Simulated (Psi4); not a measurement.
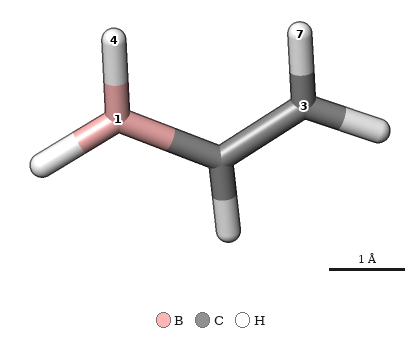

Fig. 1: The input geometry (stick view, seen at a tilt; atoms are numbered from 1 in the order of the input). Bond lengths as drawn: B–C 1.53 Å, B–H 1.20 Å, C–C 1.34 Å and C–H 1.09 Å.

**Single-point calculation of C₂H₅B (charge +1)**

System: C₂H₅B, charge +1, multiplicity 2.
Method: HF/cc-pVTZ, UHF (Psi4 1.11).

The geometry is that of the parent species in another charge or spin state. The geometry comes from this level: PBE0-D4/def2-TZVP.

Input file (job.py)
```python
import psi4

psi4.set_memory(1600000000)
psi4.set_num_threads(1)
psi4.set_output_file('output.dat', False)

molecule = psi4.geometry("""
1 2
B     -0.619200     0.876300    -0.693900
C      0.322000     0.273500     0.357500
C      0.459500    -1.054300     0.465500
H     -1.226400     0.135900    -1.414800
H     -0.762800     2.058300    -0.813400
H      0.897400     0.899500     1.037300
H     -0.092700    -1.722500    -0.189400
H      1.114300    -1.523800     1.195500
symmetry c1
""")

options = {'reference': 'uhf', 'puream': True, 'scf_type': 'df', 'df_basis_scf': 'def2-universal-jkfit', 'maxiter': 100}
psi4.set_options(options)

energy_value, wavefunction = psi4.energy('scf/cc-pVTZ', molecule=molecule, return_wfn=True)
print(f'scf/cc-pVTZ energy: {energy_value:.10f} Eh')
for k, v in sorted(psi4.core.scalar_variables().items()):
    print(f'{k:45s} {v:18.10f}')
```

Machine: 1 thread of Intel Xeon @ 2.60GHz (Ice Lake), 24 GiB of memory available, shared host.

Launched with:
```bash
python job.py
```

The program's output
```
Psi4 1.11 release

   => Loading Basis Set <=

    Name: CC-PVTZ
    Role: ORBITAL
    Keyword: BASIS

         ---------------------------------------------------------
                                   SCF
                              UHF Reference
                        1 Threads,   1525 MiB Core
         ---------------------------------------------------------

  ==> Geometry <==

    Molecular point group: c1
    Full point group: C1

    Geometry (in Angstrom), charge = 1, multiplicity = 2:

       Center              X                  Y                   Z               Mass
    ------------   -----------------  -----------------  -----------------  -----------------
         B           -0.681381932511     0.873202245970    -0.745097935052    11.009305360000
         C            0.259818067489     0.270402245970     0.306302064948    12.000000000000
         C            0.397318067489    -1.057397754030     0.414302064948    12.000000000000
         H           -1.288581932511     0.132802245970    -1.465997935052     1.007825032230
         H           -0.824981932511     2.055202245970    -0.864597935052     1.007825032230
         H            0.835218067489     0.896402245970     0.986102064948     1.007825032230
         H           -0.154881932511    -1.725597754030    -0.240597935052     1.007825032230
         H            1.052118067489    -1.526897754030     1.144302064948     1.007825032230

  Running in c1 symmetry.

  Rotational constants: A =      1.61635  B =      0.34203  C =      0.28229 [cm^-1]
  Rotational constants: A =  48457.09703  B =  10253.66076  C =   8462.88931 [MHz]
  Nuclear repulsion =   58.087442208705703

  Charge       = 1
  Multiplicity = 2
  Electrons    = 21
  Nalpha       = 11
  Nbeta        = 10

  ==> Algorithm <==

  SCF Algorithm Type is DF.
  DIIS enabled.
  MOM disabled.
  Fractional occupation disabled.
  Guess Type is SAD.
  Energy threshold   = 1.00e-06
  Density threshold  = 1.00e-06
  Integral threshold = 1.00e-12

  ==> Primary Basis <==

  Basis Set: CC-PVTZ
    Blend: CC-PVTZ
    Number of shells: 60
    Number of basis functions: 160
    Number of Cartesian functions: 180
    Spherical Harmonics?: true
    Max angular momentum: 3

   => Loading Basis Set <=

    Name: DEF2-UNIVERSAL-JKFIT
    Role: JKFIT
    Keyword: DF_BASIS_SCF

  ==> Integral Setup <==

  DFHelper Memory: AOs need 0.065 GiB; user supplied 1.118 GiB.
  SCF_SUBTYPE=INCORE selected. In-core MEM_DF algorithm will be used.
  Using in-core AOs.

  ==> MemDFJK: Density-Fitted J/K Matrices <==

    J tasked:                   Yes
    K tasked:                   Yes
    wK tasked:                   No
    Memory [MiB]:              1144
    Algorithm:                 Core
    Schwarz Cutoff:           1E-12
    Mask sparsity (%):       1.1875
    Fitting Condition:        1E-10

   => Auxiliary Basis Set <=

  Basis Set: DEF2-UNIVERSAL-JKFIT
    Blend: DEF2-UNIVERSAL-JKFIT
    Number of shells: 105
    Number of basis functions: 315
    Number of Cartesian functions: 367
    Spherical Harmonics?: true
    Max angular momentum: 4

  Minimum eigenvalue in the overlap matrix is 4.8740257435E-04.
  Reciprocal condition number of the overlap matrix is 6.9728995419E-05.
    Using symmetric orthogonalization.

  ==> Pre-Iterations <==

  SCF Guess: Superposition of Atomic Densities via on-the-fly atomic UHF (no occupation information).

   -------------------------
    Irrep   Nso     Nmo
   -------------------------
     A        160     160
   -------------------------
    Total     160     160
   -------------------------

  ==> Iterations <==

                           Total Energy        Delta E     RMS |[F,P]|

   @DF-UHF iter SAD:  -102.33286481790881   -1.02333e+02   0.00000e+00
   @DF-UHF iter   1:  -102.81995442620503   -4.87090e-01   2.08298e-03 DIIS/ADIIS
   @DF-UHF iter   2:  -102.88740076910059   -6.74463e-02   8.90953e-04 DIIS/ADIIS
   @DF-UHF iter   3:  -102.90186524125943   -1.44645e-02   3.45185e-04 DIIS/ADIIS
   @DF-UHF iter   4:  -102.90606477404408   -4.19953e-03   1.32768e-04 DIIS/ADIIS
   @DF-UHF iter   5:  -102.90758885232775   -1.52408e-03   6.94418e-05 DIIS
   @DF-UHF iter   6:  -102.90811605181490   -5.27199e-04   3.24105e-05 DIIS
   @DF-UHF iter   7:  -102.90821390935993   -9.78575e-05   1.78582e-05 DIIS
   @DF-UHF iter   8:  -102.90824137964115   -2.74703e-05   1.00256e-05 DIIS
   @DF-UHF iter   9:  -102.90825213818829   -1.07585e-05   4.61586e-06 DIIS
   @DF-UHF iter  10:  -102.90825447356764   -2.33538e-06   2.69002e-06 DIIS
   @DF-UHF iter  11:  -102.90825549981169   -1.02624e-06   2.24870e-06 DIIS
   @DF-UHF iter  12:  -102.90825626420082   -7.64389e-07   2.18416e-06 DIIS
   @DF-UHF iter  13:  -102.90825780587446   -1.54167e-06   2.10254e-06 DIIS
   @DF-UHF iter  14:  -102.90826263820297   -4.83233e-06   1.83727e-06 DIIS
   @DF-UHF iter  15:  -102.90826998482174   -7.34662e-06   1.25027e-06 DIIS
   @DF-UHF iter  16:  -102.90827239608070   -2.41126e-06   7.91857e-07 DIIS
   @DF-UHF iter  17:  -102.90827273067512   -3.34594e-07   5.79556e-07 DIIS
  Energy and wave function converged.

  ==> Post-Iterations <==

   @Spin Contamination Metric:   3.308981596E-02
   @S^2 Expected:                7.500000000E-01
   @S^2 Observed:                7.830898160E-01
   @S   Expected:                5.000000000E-01
   @S   Observed:                5.000000000E-01

    Orbital Energies [Eh]
    ---------------------

    Alpha Occupied:

       1A    -11.483370     2A    -11.438297     3A     -7.924895
       4A     -1.272565     5A     -1.070864     6A     -0.993511
       7A     -0.894363     8A     -0.851855     9A     -0.790390
      10A     -0.719681    11A     -0.609540

    Alpha Virtual:

      12A     -0.184898    13A     -0.032554    14A     -0.024327
      15A     -0.013521    16A      0.007962    17A      0.015387
      18A      0.052565    19A      0.065896    20A      0.085260
      21A      0.093374    22A      0.120674    23A      0.197972
      24A      0.236546    25A      0.242000    26A      0.260430
      27A      0.285022    28A      0.287797    29A      0.328497
      30A      0.360812    31A      0.386143    32A      0.417227
      33A      0.420012    34A      0.446519    35A      0.458433
      36A      0.467606    37A      0.503655    38A      0.583696
      39A      0.591696    40A      0.607483    41A      0.624194
      42A      0.653004    43A      0.709903    44A      0.750688
      45A      0.825118    46A      0.872720    47A      0.881437
      48A      0.882586    49A      0.905522    50A      0.987114
      51A      1.004973    52A      1.045287    53A      1.095252
      54A      1.100852    55A      1.157663    56A      1.160394
      57A      1.214914    58A      1.219012    59A      1.237670
      60A      1.311311    61A      1.312575    62A      1.326591
      63A      1.332157    64A      1.377719    65A      1.409890
      66A      1.470843    67A      1.504247    68A      1.565891
      69A      1.680441    70A      1.735233    71A      1.792134
      72A      1.854563    73A      1.876416    74A      1.945945
      75A      1.954322    76A      1.976826    77A      2.032874
      78A      2.058174    79A      2.080959    80A      2.232967
      81A      2.233357    82A      2.321464    83A      2.369480
      84A      2.402560    85A      2.408882    86A      2.518099
      87A      2.552427    88A      2.626430    89A      2.644070
      90A      2.754565    91A      2.806793    92A      2.824099
      93A      2.895012    94A      2.928612    95A      2.972627
      96A      2.978804    97A      3.049887    98A      3.062569
      99A      3.074519   100A      3.103556   101A      3.167810
     102A      3.189084   103A      3.279182   104A      3.286786
     105A      3.311417   106A      3.369193   107A      3.389885
     108A      3.403607   109A      3.449079   110A      3.482623
     111A      3.505793   112A      3.527759   113A      3.620906
     114A      3.622033   115A      3.634621   116A      3.682529
     117A      3.755543   118A      3.798180   119A      3.801020
     120A      3.858990   121A      3.893202   122A      3.901719
     123A      3.934263   124A      3.942602   125A      3.948273
     126A      4.039139   127A      4.049964   128A      4.091034
     129A      4.134238   130A      4.190905   131A      4.192859
     132A      4.230871   133A      4.271652   134A      4.319763
     135A      4.345629   136A      4.449926   137A      4.453167
     138A      4.536620   139A      4.617788   140A      4.638195
     141A      4.688400   142A      4.719088   143A      4.766921
     144A      4.811728   145A      4.930286   146A      4.964958
     147A      5.065935   148A      5.088742   149A      5.198089
     150A      5.224961   151A      5.296874   152A      5.339711
     153A      5.487007   154A      5.600200   155A      6.056280
     156A      6.097569   157A      6.383226   158A     10.026250
     159A     11.261995   160A     14.316142

    Beta Occupied:

       1A    -11.484556     2A    -11.437468     3A     -7.922122
       4A     -1.268331     5A     -1.024402     6A     -0.902758
       7A     -0.840876     8A     -0.782881     9A     -0.705376
      10A     -0.610866

    Beta Virtual:

      11A     -0.366974    12A     -0.182425    13A     -0.030802
      14A     -0.016582    15A     -0.001624    16A      0.013379
      17A      0.027016    18A      0.078690    19A      0.085149
      20A      0.095981    21A      0.099525    22A      0.125855
      23A      0.204388    24A      0.244617    25A      0.263003
      26A      0.271473    27A      0.280751    28A      0.309712
      29A      0.362130    30A      0.372523    31A      0.391483
      32A      0.421283    33A      0.423540    34A      0.455295
      35A      0.460914    36A      0.472308    37A      0.522934
      38A      0.583317    39A      0.602516    40A      0.622985
      41A      0.654572    42A      0.658831    43A      0.715315
      44A      0.758620    45A      0.856676    46A      0.878063
      47A      0.886956    48A      0.895746    49A      0.916592
      50A      1.001727    51A      1.004501    52A      1.060524
      53A      1.101390    54A      1.102813    55A      1.166475
      56A      1.173612    57A      1.218464    58A      1.232302
      59A      1.250204    60A      1.316396    61A      1.317972
      62A      1.327816    63A      1.337164    64A      1.403186
      65A      1.420553    66A      1.476076    67A      1.510236
      68A      1.572609    69A      1.684329    70A      1.767180
      71A      1.801965    72A      1.853512    73A      1.895983
      74A      1.965357    75A      1.969939    76A      1.993638
      77A      2.043746    78A      2.060714    79A      2.088739
      80A      2.230028    81A      2.241604    82A      2.338264
      83A      2.379562    84A      2.410298    85A      2.418334
      86A      2.527498    87A      2.558821    88A      2.633225
      89A      2.644745    90A      2.773493    91A      2.806868
      92A      2.847121    93A      2.893650    94A      2.933166
      95A      2.977484    96A      2.982301    97A      3.055101
      98A      3.067478    99A      3.081095   100A      3.110286
     101A      3.172874   102A      3.189292   103A      3.291023
     104A      3.298713   105A      3.322698   106A      3.373980
     107A      3.393681   108A      3.411757   109A      3.458283
     110A      3.487731   111A      3.521528   112A      3.539300
     113A      3.629437   114A      3.632047   115A      3.657068
     116A      3.689795   117A      3.760164   118A      3.807122
     119A      3.828786   120A      3.865495   121A      3.898378
     122A      3.915065   123A      3.954114   124A      3.961790
     125A      3.964267   126A      4.049290   127A      4.062024
     128A      4.095712   129A      4.136080   130A      4.203382
     131A      4.206371   132A      4.246668   133A      4.281696
     134A      4.326571   135A      4.369370   136A      4.463517
     137A      4.466369   138A      4.556951   139A      4.633459
     140A      4.639265   141A      4.699572   142A      4.734640
     143A      4.774437   144A      4.812607   145A      4.951235
     146A      4.968716   147A      5.069248   148A      5.088431
     149A      5.199538   150A      5.225766   151A      5.310200
     152A      5.341353   153A      5.494827   154A      5.604412
     155A      6.057606   156A      6.097986   157A      6.385281
     158A     10.028761   159A     11.262487   160A     14.315772

    Final Occupation by Irrep:
              A
    DOCC [    10 ]
    SOCC [     1 ]
    NA   [    11 ]
    NB   [    10 ]

  @DF-UHF Final Energy:  -102.90827273067512

   => Energetics <=

    Nuclear Repulsion Energy =             58.0874422087057027
    One-Electron Energy =                -246.9625059560329987
    Two-Electron Energy =                  85.9667910166521665
    Total Energy =                       -102.9082727306751224

  UHF NO Occupations:
  HONO-2 :    9  A 1.9965684
  HONO-1 :   10  A 1.9876513
  HONO-0 :   11  A 1.0000000
  LUNO+0 :   12  A 0.0123487
  LUNO+1 :   13  A 0.0034316
  LUNO+2 :   14  A 0.0006235
  LUNO+3 :   15  A 0.0001824

Computation Completed

Properties will be evaluated at   0.000000,   0.000000,   0.000000 [a0]

Properties computed using the SCF density matrix

 Multipole Moments:

 ------------------------------------------------------------------------------------
     Multipole            Electronic (a.u.)      Nuclear  (a.u.)        Total (a.u.)
 ------------------------------------------------------------------------------------

 L = 1.  Multiply by 2.5417464519 to convert [e a0] to [Debye]
 Dipole X            :         -1.1278131            0.2925249           -0.8352882
 Dipole Y            :          1.4653671           -0.9903121            0.4750550
 Dipole Z            :         -1.2309969            0.2973398           -0.9336571
 Magnitude           :                                                    1.3398132

 ------------------------------------------------------------------------------------

	total time  =          2 seconds =       0.03 minutes
```

Standard output
```
scf/cc-pVTZ energy: -102.9082727307 Eh
CURRENT ENERGY                                   -102.9082727307
CURRENT REFERENCE ENERGY                         -102.9082727307
DD SOLVATION ENERGY                                 0.0000000000
HF KINETIC ENERGY                                 102.9100057997
HF POTENTIAL ENERGY                              -205.8182785304
HF TOTAL ENERGY                                  -102.9082727307
HF VIRIAL RATIO                                     1.9999831594
NUCLEAR REPULSION ENERGY                           58.0874422087
ONE-ELECTRON ENERGY                              -246.9625059560
PCM POLARIZATION ENERGY                             0.0000000000
PE ENERGY                                           0.0000000000
SCF ITERATION ENERGY                             -102.9082727307
SCF ITERATIONS                                     17.0000000000
SCF TOTAL ENERGY                                 -102.9082727307
TWO-ELECTRON ENERGY                                85.9667910167
```

Results in brief

| quantity | value |
| --- | --- |
| outcome | converged |
| total energy | −102.908273 hartree |
| basis functions | 160 |
| ⟨S²⟩ | 0.783 |
| wall time | 3.9 s |
| peak memory | 0.26 GiB |
